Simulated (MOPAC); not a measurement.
# Si2H3BrOF2 (SMILES F[Si](F)(Br)O[SiH3]), step by step, part 2 of 2

MOPAC 23.2.5.

**5. Base: a transition-state search at PM6-D3 (run 4)**

File run.mop:

```
PM6-D3 GNORM=0.1 CYCLES=150 TS SINGLET AUX(PRECISION=6) T=10M THREADS=1
BrF2H3OSi2

F     -2.158770 +1    -1.826156 +1    -0.135210 +1
Si    -1.017045 +1    -1.117862 +1    -0.937195 +1
F     -0.110036 +1    -2.272059 +1    -1.476934 +1
Br    -1.684687 +1     0.193380 +1    -2.394835 +1
O     -0.098082 +1    -0.321894 +1     0.200435 +1
Si     0.592271 +1     1.376903 +1     0.656965 +1
H      1.340680 +1     1.840833 +1    -0.577672 +1
H     -0.617900 +1     2.293281 +1     0.698405 +1
H      0.465413 +1    -0.538882 +1     1.210051 +1
```

Command:

```console
mopac run.mop
```

run.out:

```text
MOPAC v23.2.5
PM6-D3 CALCULATION RESULTS
[...]
 *  GNORM      - EXIT WHEN GRADIENT NORM DROPS BELOW 0.100
[...]
           Empirical Formula: H3 O F2 Si2 Br  =     9 atoms
      MOLECULAR POINT GROUP   :   Cs
[...]
 CYCLE:     1 TIME:   0.234 TIME LEFT: 10.00M  GRAD.:     5.410 HEAT: -229.4042
[...]
 CYCLE:    10 TIME:   0.008 TIME LEFT:  9.99M  GRAD.:     0.028 HEAT: -230.1483
[...]
     SCF FIELD WAS ACHIEVED
[...]
          FINAL HEAT OF FORMATION =       -230.14834 KCAL/MOL =    -962.94067 KJ/MOL
          COSMO AREA              =        158.79 SQUARE ANGSTROMS
          COSMO VOLUME            =        157.33 CUBIC ANGSTROMS
          GRADIENT NORM           =          0.02789          =       0.00930 PER ATOM
          IONIZATION POTENTIAL    =          7.465760 EV
          HOMO LUMO ENERGIES (EV) =         -7.466 -1.405
          NO. OF FILLED LEVELS    =         19
          MOLECULAR WEIGHT        =        193.0949         POINT GROUP:  Cs
[...]
                             CARTESIAN COORDINATES
   1    F       -2.143763083    -1.800798375    -0.115977958
   2   Si       -1.032821968    -1.099490034    -0.967080439
   3    F       -0.110184150    -2.266537533    -1.454084170
   4   Br       -1.752069928     0.107348922    -2.479517789
   5    O       -0.110359508    -0.236578627     0.133354734
   6   Si        0.669409717     1.385040448     0.784875961
   7    H        1.474988139     1.965820574    -0.366369457
   8    H       -0.471951280     2.377067751     0.942232683
   9    H        0.445611629    -0.595569270     1.076025679
           Empirical Formula: H3 O F2 Si2 Br  =     9 atoms
      MOLECULAR POINT GROUP   :   Cs
[...]
              NET ATOMIC CHARGES AND DIPOLE CONTRIBUTIONS
  ATOM NO.   TYPE          CHARGE      No. of ELECS.   s-Pop       p-Pop       d-Pop
    1          F          -0.258237        7.2582     1.92931     5.32893
    2         Si           0.743972        3.2560     0.87907     1.05073     1.32623
    3          F          -0.258448        7.2584     1.92930     5.32915
    4         Br          -0.029530        7.0295     1.93883     5.08702     0.00368
    5          O          -0.483576        6.4836     1.68204     4.80154
    6         Si          -0.127669        4.1277     1.60663     2.19142     0.32961
    7          H          -0.019212        1.0192     1.01921
    8          H          -0.019188        1.0192     1.01919
    9          H           0.451889        0.5481     0.54811
 DIPOLE           X         Y         Z       TOTAL
 POINT-CHG.     0.074    -0.890     0.336     0.954
 HYBRID        -0.838     0.510    -1.404     1.713
 SUM           -0.764    -0.380    -1.068     1.367
[...]
 * JOB ENDED NORMALLY *
[...]
```

Wall time 0.38 s (1 thread of Arm Neoverse N1, shared host).

Step by step:

```csv
step,energy from the first frame kept (eV),largest force (eV/Å)
0,0.0000,0.1332
1,-0.0135,0.0633
2,-0.0277,0.0599
3,-0.0320,0.0593
4,-0.0323,0.0148
5,-0.0323,0.0170
6,-0.0323,0.0054
7,-0.0322,0.0279
8,-0.0323,0.0076
9,-0.0323,0.0008
```

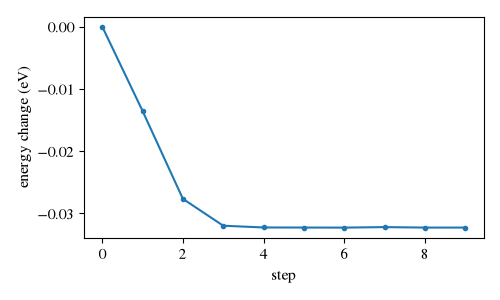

Energy along the run.

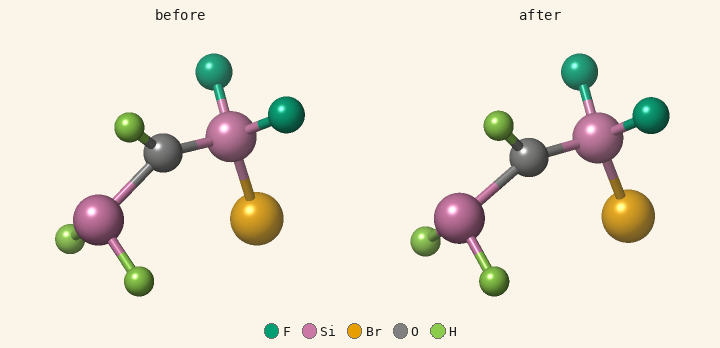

Before and after, at one scale.

After the run. Bond lengths: F1–Si2 1.565 Å, Si2–F3 1.565 Å, Si2–Br4 2.064 Å, Si2–O5 1.675 Å, O5–Si6 1.914 Å, Si6–H7 1.520 Å, Si6–H8 1.520 Å, O5–H9 1.152 Å. Some angles: F1–Si2–F3 104.7°, F1–Si2–Br4 114.4°, F1–Si2–O5 105.3°, F3–Si2–Br4 114.4°, F3–Si2–O5 105.3°, Br4–Si2–O5 111.8°, Si2–O5–Si6 152.2°, Si2–O5–H9 130.0°, Si6–O5–H9 77.8°, O5–Si6–H7 106.4°.

**6. Base: the harmonic vibrations at PM6-D3 (run 5)**

File mol.mop:

```
THERMO FORCE PM6-D3 THREADS=1 AUX(PRECISION=6)


F     -2.143763 1    -1.800798 1    -0.115978 1
Si    -1.032822 1    -1.099490 1    -0.967080 1
F     -0.110184 1    -2.266538 1    -1.454084 1
Br    -1.752070 1     0.107349 1    -2.479518 1
O     -0.110360 1    -0.236579 1     0.133355 1
Si     0.669410 1     1.385040 1     0.784876 1
H      1.474988 1     1.965821 1    -0.366369 1
H     -0.471951 1     2.377068 1     0.942233 1
H      0.445612 1    -0.595569 1     1.076026 1
```

Command:

```console
mopac mol.mop
```

mol.out:

```text
MOPAC v23.2.5
PM6-D3 CALCULATION RESULTS
[...]
           Empirical Formula: H3 O F2 Si2 Br  =     9 atoms
      MOLECULAR POINT GROUP   :   Cs
[...]
 DIPOLE           X         Y         Z       TOTAL
 POINT-CHG.    -0.529     0.761    -0.226     0.954
 HYBRID         0.397    -0.556     1.571     1.713
 SUM           -0.132     0.205     1.345     1.367
          GRADIENT NORM =   0.07848
[...]
         ENERGY IS NOT MEANINGFULL. ZERO POINT ENERGY PRINTED
[...]
 FREQUENCY          -784.06         Si6 -- H 9         -60.8% (-76.0%)     53.7%
[...]
 FREQUENCY            70.38         O 5 -- Si6         +28.0% (324.6%)      1.6%
[...]
 FREQUENCY           935.94         Si6 -- H 7         +49.0% ( 54.0%)      2.2%
[...]
 FREQUENCY          1983.96         O 5 -- H 9         +41.9% ( 84.6%)     85.0%
[...]
 FREQUENCY          2035.55         Si6 -- H 8         +29.9% ( 60.1%)     98.0%
[...]
 FREQUENCY          2055.71         Si6 -- H 7         +49.8% ( 70.4%)     97.9%
[...]
   TEMP. (K)   PARTITION FUNCTION   H.O.F.    ENTHALPY  HEAT CAPACITY ENTROPY
                                   KCAL/MOL   CAL/MOLE    CAL/K/MOL  CAL/K/MOL
 298.00  VIB.     0.3427D+03                  4057.2292    24.6470    25.2136
         ROT.     0.7506D+06                   888.2803     2.9808    29.8648
         INT.     0.2572D+09                  4945.5095    27.6278    55.0785
         TRA.     0.2594D+28                  1480.4672     4.9680    41.6772
         TOT.                     -230.148    6425.9767    32.5958    96.7556
 200.00  VIB.     0.3401D+02                  1903.8979    18.8901    16.5278
         ROT.     0.4127D+06                   596.1613     2.9808    28.6762
[...]
           FORCE CONSTANT IN CARTESIAN COORDINATES (Millidynes/A)
    ATOM   CHEMICAL       X               Y               Z
   NUMBER   SYMBOL  FORCE CONSTANT  FORCE CONSTANT  FORCE CONSTANT
      1       F        3.509995        0.293190        0.316370
      2      Si        4.951972        4.955956        4.950010
      3       F        0.458042        3.344944        0.316570
      4      Br        0.601772        0.859947        1.402606
      5       O        1.110331        1.495894        3.466122
      6      Si        2.971529        2.942791        1.229475
      7       H        2.226780        0.278634        0.276373
      8       H        0.446672        2.053240        0.281876
      9       H        0.518277        0.810017        0.823416
[...]
 * JOB ENDED NORMALLY *
[...]
```

It took 0.49 s on 1 thread of Arm Neoverse N1, shared host.

**7. Base: the intrinsic reaction coordinate at PM6-D3 (path step 0.2 angstrom) (run 6)**

File job.mop:

```
pm6-d3 irc=1* singlet x-priority=0.2 cycles=60 threads=1 aux(precision=6)
irc of BrF2H3OSi2

F     -2.143763 +1    -1.800798 +1    -0.115978 +1
Si    -1.032822 +1    -1.099490 +1    -0.967080 +1
F     -0.110184 +1    -2.266538 +1    -1.454084 +1
Br    -1.752070 +1     0.107349 +1    -2.479518 +1
O     -0.110360 +1    -0.236579 +1     0.133355 +1
Si     0.669410 +1     1.385040 +1     0.784876 +1
H      1.474988 +1     1.965821 +1    -0.366369 +1
H     -0.471951 +1     2.377068 +1     0.942233 +1
H      0.445612 +1    -0.595569 +1     1.076026 +1
```

Command:

```console
mopac job.mop
```

job.out:

```text
MOPAC v23.2.5
PM6-D3 CALCULATION RESULTS
[...]
          CARTESIAN COORDINATES
    NO.       ATOM           X           Y           Z
     1         F         -2.1438     -1.8008     -0.1160
     2        Si         -1.0328     -1.0995     -0.9671
     3         F         -0.1102     -2.2665     -1.4541
     4        Br         -1.7521      0.1073     -2.4795
     5         O         -0.1104     -0.2366      0.1334
     6        Si          0.6694      1.3850      0.7849
     7         H          1.4750      1.9658     -0.3664
     8         H         -0.4720      2.3771      0.9422
     9         H          0.4456     -0.5956      1.0760
           Empirical Formula: H3 O F2 Si2 Br  =     9 atoms
      MOLECULAR POINT GROUP   :   Cs
[...]
 DIPOLE           X         Y         Z       TOTAL
 POINT-CHG.    -0.529     0.761    -0.228     0.954
 HYBRID         0.398    -0.557     1.571     1.713
 SUM           -0.131     0.204     1.343     1.365
          GRADIENT NORM =   0.15733
[...]
     POINT   POTENTIAL  +  ENERGY LOST   =   TOTAL      ERROR    REF%   MOVEMENT
       1    -230.14834      0.00000       -230.14834   0.00000     1   %  0.0000
[...]
     POINT   POTENTIAL  +  ENERGY LOST   =   TOTAL      ERROR    REF%   MOVEMENT
       1    -230.14833      0.00000       -230.14833   0.00000     1   %  0.0000
[...]
 * JOB ENDED NORMALLY *
[...]
```

Run time: 26 s. Hardware: 1 thread of Arm Neoverse N1, shared host.

Step by step:

```csv
step,energy from the first frame kept (eV)
0,0.0000
2,0.0047
4,0.0149
6,0.0288
8,0.0440
10,0.0669
12,0.1077
14,0.0870
16,-0.3814
18,-1.3040
20,-2.1915
22,-2.8563
24,-3.3155
26,-3.5680
28,-3.6472
30,-3.6739
32,-3.6902
34,-3.7035
36,-3.7141
38,-3.7226
40,-3.7282
42,-3.7311
```

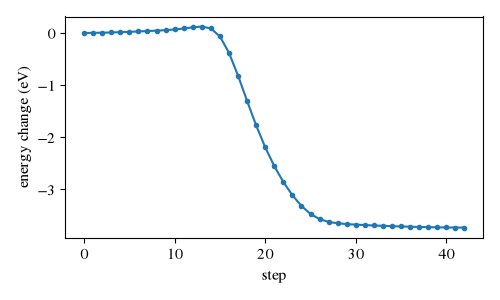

Energy along the run.

**8. Outcome**

The summary covers parts 1 to 2.

| quantity | value |
| --- | --- |
| run 1, PM6-D3: dipole moment | 2.05 D |
| run 1, PM6-D3: HOMO energy | -11.22 eV |
| run 1, PM6-D3: LUMO energy | -0.38 eV |
| run 1, PM6-D3: HOMO–LUMO gap | 10.85 eV |
| run 1, PM6-D3: heat of formation | -319.0 kcal/mol |
| base, run 2: dipole moment | 3.11 D |
| base, run 2: HOMO energy | -7.17 eV |
| base, run 2: LUMO energy | -1.51 eV |
| base, run 2: HOMO–LUMO gap | 5.66 eV |
| base, run 2: heat of formation | -233.0 kcal/mol |
| run 3, PM6-D3: dipole moment | 0.83 D |
| run 3, PM6-D3: HOMO energy | -7.54 eV |
| run 3, PM6-D3: LUMO energy | -1.40 eV |
| run 3, PM6-D3: HOMO–LUMO gap | 6.14 eV |
| run 3, PM6-D3: heat of formation | -229.4 kcal/mol |
| run 3, PM6-D3: largest force on an atom | 0.133 eV/Å |
| base, run 4: dipole moment | 1.37 D |
| base, run 4: HOMO energy | -7.47 eV |
| base, run 4: LUMO energy | -1.41 eV |
| base, run 4: HOMO–LUMO gap | 6.06 eV |
| base, run 4: heat of formation | -230.1 kcal/mol |
| base, run 5: heat of formation | -230.1 kcal/mol |
| base, run 5: lowest harmonic wavenumber | 784i cm⁻¹ (imaginary) |
| base, run 5: highest harmonic wavenumber | 2056 cm⁻¹ |
| base, run 6: heat of formation | -230.1 kcal/mol |

The optimisation (run 1, PM6-D3) took 38 steps and changed the energy by -0.393 eV. The optimisation (base, run 2) took 116 steps and changed the energy by -5.209 eV. Bonds broke or formed on the way. 1 mode is imaginary (lowest 784i cm⁻¹): a first-order saddle point.
